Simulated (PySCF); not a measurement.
**What a change does: NMR shielding calculation on C3H7FOSi**

System: C3H7FOSi, SMILES C=C(CF)O[SiH3].
Method of run A: GIAO PBE0/STO-3G NMR shielding, non-relativistic, gas phase (PySCF 2.14.0).

The geometry comes from this level: PBE0-D3(BJ)/def2-SVP. Text and figures count atoms from 1; the logs count them from 0 in places.

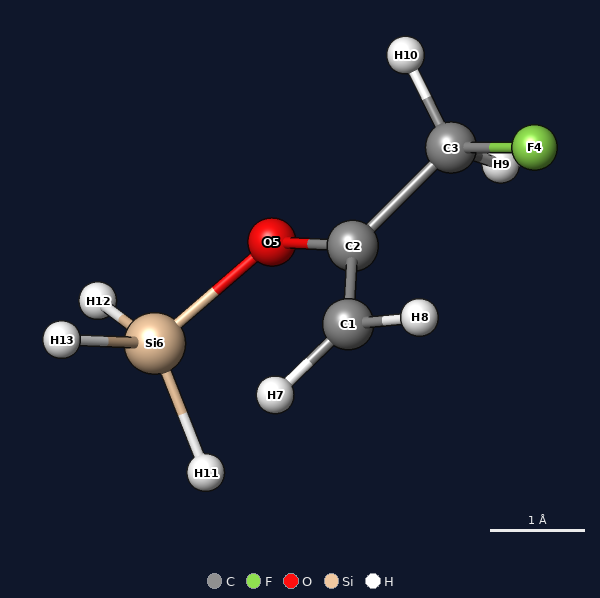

The structure as given in the input (ball-and-stick view, seen at a tilt; atoms are numbered from 1 in the order of the input).

## Input file, run A
```
{"job": {"kind": "nmr", "xc": "PBE0", "basis": "STO-3G", "pop": true}, "charge": 0, "multiplicity": 1}
C     -0.547086    -1.254033     0.545570
C     -0.187139    -0.359455    -0.377750
C     -0.471500    -0.508054    -1.842128
F     -1.133391    -1.667495    -2.115014
O      0.473513     0.800701    -0.157259
Si     0.872411     1.447859     1.345573
H     -0.323474    -1.121123     1.606572
H     -1.078738    -2.152072     0.233322
H     -1.076992     0.352173    -2.179576
H      0.482317    -0.484711    -2.398970
H     -0.365509     1.663629     2.149974
H      1.542494     2.737830     1.040648
H      1.794002     0.533673     2.081055
```

The first line tells a small driver script what to run in PySCF; the rest is the geometry in Å.

Launched with:
```bash
OMP_NUM_THREADS=1 python <driver script> task.json out
```

Hardware: 1 CPU thread, shared host.

## Output (run A)
```
coarse grid: 11400 points
cycle   1  E = -575.3137166092  dE =  6.298e-01  |g| = 5.877e-01  |ddm| = 4.464e+00
cycle   2  E = -575.2792491312  dE =  3.447e-02  |g| = 7.457e-01  |ddm| = 1.748e+00
cycle   3  E = -575.4325726250  dE = -1.533e-01  |g| = 1.019e-01  |ddm| = 9.473e-01
cycle   4  E = -575.4352424653  dE = -2.670e-03  |g| = 4.817e-02  |ddm| = 1.947e-01
cycle   5  E = -575.4359471855  dE = -7.047e-04  |g| = 1.193e-02  |ddm| = 7.520e-02
cycle   6  E = -575.4359910099  dE = -4.382e-05  |g| = 1.884e-03  |ddm| = 1.572e-02
cycle   7  E = -575.4359920557  dE = -1.046e-06  |g| = 3.014e-04  |ddm| = 2.531e-03
final grid: 105968 points
cycle   8  E = -575.3905119033  dE = -3.497e-06  |g| = 5.045e-03  |ddm| = 1.378e-02
cycle   9  E = -575.3905078797  dE =  4.024e-06  |g| = 6.170e-03  |ddm| = 1.434e-02
cycle  10  E = -575.3905192503  dE = -1.137e-05  |g| = 1.034e-03  |ddm| = 8.730e-03
cycle  11  E = -575.3905195868  dE = -3.365e-07  |g| = 1.181e-04  |ddm| = 1.400e-03
cycle  12  E = -575.3905195909  dE = -4.066e-09  |g| = 1.669e-05  |ddm| = 1.606e-04
cycle  13  E = -575.3905195909  dE = -9.118e-11  |g| = 5.888e-06  |ddm| = 3.128e-05
converged SCF energy = -575.3905195909

GIAO shielding tensors (ppm)
atom      isotropic    diamagn.    paramagn.     s11        s22        s33       span
  0 C      151.985     256.389    -104.404     73.287    166.988    215.679    142.392
  1 C      110.903     256.633    -145.730     40.631    125.489    166.590    125.959
  2 C      176.405     248.834     -72.429    153.725    159.915    215.575     61.850
  3 F      455.918     451.646       4.271    410.597    465.221    491.934     81.337
  4 O      342.963     378.649     -35.686    169.926    409.506    449.458    279.532
  5 Si     560.420     868.281    -307.861    517.982    521.752    641.527    123.545
  6 H       29.318      34.052      -4.735     26.693     27.255     34.006      7.313
  7 H       28.556      31.872      -3.316     25.068     27.356     33.244      8.176
  8 H       30.006      29.935       0.071     25.097     29.194     35.726     10.629
  9 H       29.967      29.768       0.200     25.103     29.098     35.701     10.598
 10 H       29.956      31.579      -1.623     26.307     27.731     35.830      9.523
 11 H       29.821      30.432      -0.611     25.905     27.476     36.082     10.177
 12 H       29.877      31.518      -1.641     26.238     27.687     35.706      9.468
```

For run B the input was changed thus:
```diff
-"basis": "STO-3G"
+"basis": "6-31G"
```

Predict how the results change.

The total energy of run B is 4457.0 kcal/mol lower, which measures the change of settings and not a stability. The HOMO goes from −3.80 to −6.75 eV. The LUMO goes from 4.36 to 0.29 eV. The dipole moment goes from 1.80 to 2.30 D. Of all shieldings, the largest change is that of Si6, by −112.6 ppm. The SCF takes 14 iterations against 13. The basis functions go from 41 to 72.

## Output (run B)
```
coarse grid: 11400 points
cycle   1  E = -582.4336180831  dE =  7.472e-01  |g| = 7.181e-01  |ddm| = 3.293e+00
cycle   2  E = -582.3255093816  dE =  1.081e-01  |g| = 1.062e+00  |ddm| = 1.636e+00
cycle   3  E = -582.5361147786  dE = -2.106e-01  |g| = 7.013e-02  |ddm| = 9.621e-01
cycle   4  E = -582.5369323273  dE = -8.175e-04  |g| = 4.210e-02  |ddm| = 1.157e-01
cycle   5  E = -582.5372944249  dE = -3.621e-04  |g| = 1.473e-02  |ddm| = 5.178e-02
cycle   6  E = -582.5373503606  dE = -5.594e-05  |g| = 1.246e-03  |ddm| = 1.654e-02
cycle   7  E = -582.5373507747  dE = -4.141e-07  |g| = 4.920e-04  |ddm| = 2.191e-03
final grid: 105968 points
cycle   8  E = -582.4931452675  dE = -1.008e-05  |g| = 7.980e-03  |ddm| = 1.701e-02
cycle   9  E = -582.4931315928  dE =  1.367e-05  |g| = 1.176e-02  |ddm| = 1.664e-02
cycle  10  E = -582.4931583599  dE = -2.677e-05  |g| = 1.152e-03  |ddm| = 1.019e-02
cycle  11  E = -582.4931586765  dE = -3.166e-07  |g| = 2.707e-04  |ddm| = 1.422e-03
cycle  12  E = -582.4931586909  dE = -1.442e-08  |g| = 6.955e-05  |ddm| = 2.948e-04
cycle  13  E = -582.4931586921  dE = -1.151e-09  |g| = 1.811e-05  |ddm| = 9.611e-05
cycle  14  E = -582.4931586921  dE = -8.833e-11  |g| = 5.182e-06  |ddm| = 2.335e-05
converged SCF energy = -582.4931586921

GIAO shielding tensors (ppm)
atom      isotropic    diamagn.    paramagn.     s11        s22        s33       span
  0 C      113.740     259.421    -145.681     32.240    126.266    182.713    150.473
  1 C       46.739     247.659    -200.921    -51.413     72.862    118.768    170.181
  2 C      121.514     243.992    -122.477     94.418     99.551    170.574     76.156
  3 F      433.167     468.421     -35.253    409.920    414.379    475.203     65.282
  4 O      260.376     404.077    -143.702    154.143    280.638    346.346    192.203
  5 Si     447.801     880.151    -432.351    403.481    410.064    529.857    126.376
  6 H       28.311      31.967      -3.656     26.029     26.410     32.495      6.466
  7 H       27.855      30.269      -2.414     24.917     27.565     31.083      6.166
  8 H       27.751      28.168      -0.417     23.571     28.747     30.935      7.364
  9 H       27.711      28.119      -0.408     23.526     28.699     30.908      7.382
 10 H       27.427      28.994      -1.567     23.844     25.744     32.695      8.851
 11 H       27.525      29.254      -1.729     23.508     26.073     32.993      9.484
 12 H       27.336      29.009      -1.673     23.716     25.640     32.653      8.937
```

## The two runs side by side

```csv
quantity,run A,run B
outcome,converged,converged
total energy (hartree),−575.390520,−582.493159
HOMO (eV),−3.80,−6.75
LUMO (eV),4.36,0.29
dipole moment (D),1.80,2.30
shielding of C1 (ppm),152.0,113.7
shielding of C2 (ppm),110.9,46.7
shielding of C3 (ppm),176.4,121.5
shielding of F4 (ppm),455.9,433.2
shielding of O5 (ppm),343.0,260.4
shielding of Si6 (ppm),560.4,447.8
shielding of H13 (ppm),29.9,27.3
SCF iterations,13,14
basis functions,41,72
wall time (shared host),3.4 s,6.7 s
```

Hardware for the timed runs behind this: one thread of Arm Neoverse V2. The machines were shared with other jobs.
